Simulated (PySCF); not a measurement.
# C₅H₅F₃: runs on many settings, part 2 of 2

PySCF 2.14.0. Atoms count from 0.

## Step 6: J couplings: PBE0/6-31G

What the job is given:

```
{"job": {"kind": "j", "xc": "PBE0", "basis": "6-31G", "grid": 4, "scf": {"guess": "sap"}}, "charge": 0, "multiplicity": 1}
C      1.462095    -0.274014    -0.034392
C     -0.046540    -0.131824    -0.052455
C     -0.508182     1.227956     0.429141
F     -1.844843     1.358192     0.409265
F     -0.019125     2.235335    -0.318287
F     -0.121758     1.487925     1.692394
C     -0.969550    -1.295824     0.167286
C     -0.912909    -0.845330    -1.050403
H      1.741495    -1.263290    -0.386736
H      1.844599    -0.139335     0.976245
H      1.922481     0.472567    -0.679784
H     -1.344908    -1.965475     0.899394
H     -1.207244    -0.866399    -2.069397
```

Method: PBE0/6-31G indirect spin-spin coupling, non-relativistic, gas phase.

Output:

```text
final grid: 308088 points
cycle   1  E = -485.9764402224  dE =  3.867e+00  |g| = 3.970e+00  |ddm| = 2.876e+01
cycle   2  E = -465.5883005872  dE =  2.039e+01  |g| = 9.117e+00  |ddm| = 3.239e+01
cycle   3  E = -491.5764317665  dE = -2.599e+01  |g| = 1.745e+00  |ddm| = 1.659e+01
cycle   4  E = -492.0992476197  dE = -5.228e-01  |g| = 1.231e+00  |ddm| = 3.334e+00
cycle   5  E = -492.3280578069  dE = -2.288e-01  |g| = 2.866e-01  |ddm| = 1.070e+00
cycle   6  E = -492.3396798894  dE = -1.162e-02  |g| = 1.447e-01  |ddm| = 2.912e-01
cycle   7  E = -492.3443185589  dE = -4.639e-03  |g| = 3.994e-02  |ddm| = 2.017e-01
cycle   8  E = -492.3446327485  dE = -3.142e-04  |g| = 1.308e-02  |ddm| = 5.699e-02
cycle   9  E = -492.3446765168  dE = -4.377e-05  |g| = 2.477e-03  |ddm| = 2.079e-02
cycle  10  E = -492.3446778548  dE = -1.338e-06  |g| = 1.023e-03  |ddm| = 3.835e-03
cycle  11  E = -492.3446780689  dE = -2.141e-07  |g| = 4.659e-04  |ddm| = 1.400e-03
cycle  12  E = -492.3446781260  dE = -5.708e-08  |g| = 3.002e-05  |ddm| = 4.785e-04
cycle  13  E = -492.3446781263  dE = -2.429e-10  |g| = 7.465e-06  |ddm| = 6.651e-05
converged SCF energy = -492.3446781263

Indirect spin-spin couplings (Hz)
  i      j    bonds     total        FC       PSO       DSO        SD
  0 C    1 C    1     55.408    55.533    -0.413     0.288         -
  0 C    2 C    2      2.042     1.931     0.012     0.099         -
  0 C    3 F    3      2.509     1.683     0.533    -0.312     0.605
  0 C    4 F    3     -1.966    -1.682    -0.295     0.098    -0.087
  0 C    5 F    3     -1.978    -1.707    -0.278     0.096    -0.089
  0 C    6 C    2     -1.182    -1.012    -0.160    -0.009         -
  0 C    7 C    2     -1.171    -1.002    -0.160    -0.009         -
  0 C    8 H    1    146.354   144.451     1.049     0.855         -
  0 C    9 H    1    143.871   141.946     1.034     0.892         -
  0 C   10 H    1    143.910   141.986     1.033     0.892         -
  0 C   11 H    3     -1.222    -1.080     0.104    -0.246         -
  0 C   12 H    3     -1.227    -1.085     0.104    -0.246         -
  1 C    2 C    1     88.612    89.426    -1.286     0.471         -
  1 C    3 F    2     33.921    36.723    -3.698     0.211     0.685
  1 C    4 F    2     35.607    35.827    -1.366     0.236     0.910
  1 C    5 F    2     35.620    35.838    -1.366     0.236     0.912
  1 C    6 C    1     18.259    18.536    -0.554     0.277         -
  1 C    7 C    1     18.238    18.514    -0.552     0.277         -
  1 C    8 H    2     -7.048    -7.230     0.086     0.096         -
  1 C    9 H    2     -6.132    -6.333     0.067     0.135         -
  1 C   10 H    2     -6.132    -6.333     0.067     0.134         -
  1 C   11 H    2      0.182     0.403     0.169    -0.390         -
  1 C   12 H    2      0.175     0.396     0.169    -0.390         -
  2 C    3 F    1   -327.957  -306.553   -30.906     1.731     7.771
  2 C    4 F    1   -340.525  -322.343   -27.991     1.715     8.094
  2 C    5 F    1   -340.583  -322.416   -27.979     1.715     8.098
  2 C    6 C    2     -1.325    -1.221    -0.182     0.079         -
  2 C    7 C    2     -1.306    -1.203    -0.182     0.079         -
  2 C    8 H    3      6.482     6.494     0.215    -0.228         -
  2 C    9 H    3      1.046     0.816    -0.051     0.281         -
  2 C   10 H    3      1.040     0.811    -0.051     0.280         -
  2 C   11 H    3     -1.573    -1.574     0.068    -0.068         -
  2 C   12 H    3     -1.578    -1.579     0.068    -0.068         -
  3 F    4 F    2    121.797    84.137   -14.375     0.300    51.735
  3 F    5 F    2    121.383    83.742   -14.402     0.300    51.742
  3 F    6 C    3     -1.158    -0.227    -1.148     0.169     0.047
  3 F    7 C    3     -1.209    -0.269    -1.160     0.171     0.050
  3 F    8 H    4      3.246     3.922     0.642    -1.378     0.060
  3 F    9 H    4     -1.338    -0.560     0.429    -1.218     0.011
  3 F   10 H    4     -1.324    -0.549     0.431    -1.214     0.009
  3 F   11 H    4     -0.599     0.127    -0.238    -0.261    -0.228
  3 F   12 H    4     -0.583     0.143    -0.248    -0.252    -0.226
  4 F    5 F    2    130.005    91.778   -17.494     0.300    55.421
  4 F    6 C    3      7.336     6.521     0.648    -0.319     0.486
  4 F    7 C    3     -0.522     0.714    -1.112    -0.039    -0.085
  4 F    8 H    4     -0.205     0.516     0.525    -1.095    -0.151
  4 F   10 H    4      0.923     0.804    -1.102     1.351    -0.130
  4 F   11 H    4      0.901     1.508     0.757    -1.480     0.116
  4 F   12 H    4      1.316     1.677     0.097    -0.306    -0.152
  5 F    6 C    3     -0.477     0.760    -1.116    -0.036    -0.086
  5 F    7 C    3      7.400     6.604     0.648    -0.318     0.466
  5 F    8 H    4     -0.230     0.487     0.528    -1.094    -0.151
  5 F    9 H    4      0.899     0.773    -1.089     1.346    -0.130
  5 F   11 H    4      1.330     1.691     0.091    -0.299    -0.153
  5 F   12 H    4      0.949     1.557     0.759    -1.480     0.113
  6 C    7 C    1     67.159    72.701    -5.748     0.206         -
  6 C    8 H    3      1.458     1.383    -0.021     0.096         -
  6 C    9 H    3      2.510     2.604     0.017    -0.111         -
  6 C   10 H    3      8.162     8.545     0.029    -0.412         -
  6 C   11 H    1    219.514   219.379    -0.809     0.944         -
  6 C   12 H    2     -6.565    -5.693    -0.049    -0.824         -
  7 C    8 H    3      1.456     1.380    -0.021     0.096         -
  7 C    9 H    3      8.171     8.555     0.029    -0.412         -
  7 C   10 H    3      2.517     2.611     0.018    -0.111         -
  7 C   11 H    2     -6.570    -5.698    -0.049    -0.824         -
  7 C   12 H    1    219.547   219.413    -0.810     0.944         -
  8 H    9 H    2    -20.246   -19.031     0.927    -2.142         -
  8 H   10 H    2    -20.233   -19.018     0.927    -2.142         -
  8 H   11 H    4     -0.342     0.022     0.163    -0.527         -
  8 H   12 H    4     -0.344     0.021     0.164    -0.529         -
  9 H   10 H    2    -20.015   -19.067     1.004    -1.951         -
  9 H   11 H    4      0.779     1.130     0.174    -0.525         -
  9 H   12 H    4     -0.495     0.568     0.677    -1.740         -
 10 H   11 H    4     -0.493     0.570     0.677    -1.740         -
 10 H   12 H    4      0.775     1.126     0.174    -0.525         -
 11 H   12 H    3      1.533     3.154     0.889    -2.510         -
```

Run time: 34 s. Hardware: 1 thread of Intel Xeon at 2.70GHz, shared host; peak memory 0.58 GiB.

The basis is not made for couplings: without tight functions at the nuclei these values are rough.

Couplings of 1 Hz or more, nine at most for each number of bonds, with means over like pairs (isotopes 13C, 19F, 1H):

```
   pair  bonds  J (Hz)  Fermi contact (Hz)  dihedral (°)
  C2–F3      1  -336.4              -317.1             –
 C6–H11      1   219.5               219.4             –
  C0–H8      1   144.7               142.8             –
  C1–C2      1    88.6                89.4             –
  C6–C7      1    67.2                72.7             –
  C0–C1      1    55.4                55.5             –
  C1–C6      1    18.2                18.5             –
  F3–F4      2   124.4                86.6             –
  C1–F3      2    35.0                36.1             –
  H8–H9      2   -20.2               -19.0             –
 C6–H12      2    -6.6                -5.7             –
  C1–H8      2    -6.4                -6.6             –
  C0–C2      2     2.0                 1.9             –
  C2–C6      2    -1.3                -1.2             –
  C0–C6      2    -1.2                -1.0             –
  C6–H8      3     4.0                 4.2             –
  C2–H8      3     2.9                 2.7             –
  F3–C6      3     1.9                 2.4             –
 C2–H11      3    -1.6                -1.6           -75
H11–H12      3     1.5                 3.2             0
 C0–H11      3    -1.2                -1.1            73
```

The spin-dipole term was solved for some atoms only; pairs without it lack that part.

Joined with the shifts from before (PBE0/pcSseg-1, scaled to CDCl3), the couplings predict the line list below for 500 MHz.

1H NMR δ 6.99 (s, 2H), 1.49 (s, 3H).

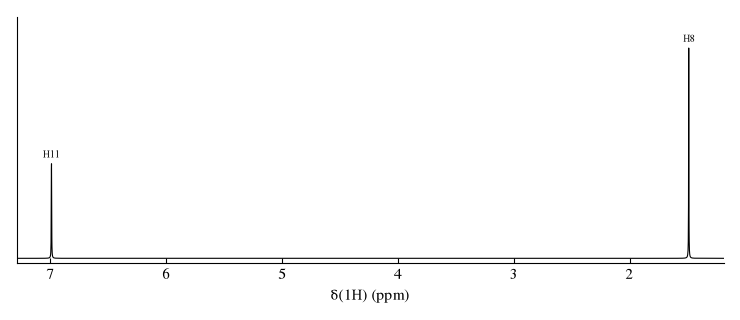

Simulated proton spectrum at 500 MHz, by exact diagonalisation of each spin system; lines 1.2 Hz wide, exchangeable protons uncoupled.

## Step 7: Summary of results

The summary covers parts 1 to 2.

```
                                                                 quantity                                            value
  13C shifts against TMS (PBE0/pcSseg-1, means over atoms taken as alike)                     136.2, 123.2, 25.3, 21.1 ppm
   1H shifts against TMS (PBE0/pcSseg-1, means over atoms taken as alike)                                   7.30, 1.46 ppm
19F shifts against CFCl3 (PBE0/pcSseg-1, means over atoms taken as alike)                                        -87.6 ppm
                                          lowest singlet (PBE0/def2-SVPD)                      6.35 eV (195 nm), f = 0.002
                                 brightest single state of those computed                      state 2, 6.64 eV, f = 0.063
                                                           lowest triplet                                          4.20 eV
                               largest coupling of the table (PBE0/6-31G)                         1J(C,F) C2–F3, -336.4 Hz
                                            property runs in this session  5, of which 1 failed and 1 gave unsound results
```

In words: Single values in the summary come from the first run of each kind that ended normally (PBE0/pcSseg-1; PBE0/def2-SVPD; PBE0/6-31G), which need not be the best level. The most deshielded hydrogen is H11, H12 (mean) (hydrogen on an alkene CH), at 7.30 ppm: attached to an sp2 carbon and in the plane of the double bond. At PBE0/pcSseg-1: The largest span, 253 ppm, is at C6, C7, where the paramagnetic term is -191 ppm. The lowest singlet, at 6.35 eV, is HOMO−1→LUMO 0.99 and is weak; of the 6 states computed, the strongest absorption comes from state 2 at 6.64 eV. The lowest triplet lies 2.15 eV below the lowest singlet (triplets in Tamm-Dancoff, singlets in full TDDFT). Of the pairs tabulated at PBE0/6-31G, C2–F3 (mean over like pairs) couples most strongly (-336.4 Hz; Fermi contact -317.1 Hz). Couplings across rotatable bonds belong to this one conformer; where others are populated, the observed values are averages. Density functionals describe couplings to fluorine poorly, F–F couplings above all, so those rows are rough. Couplings from bases without tight functions are rough.
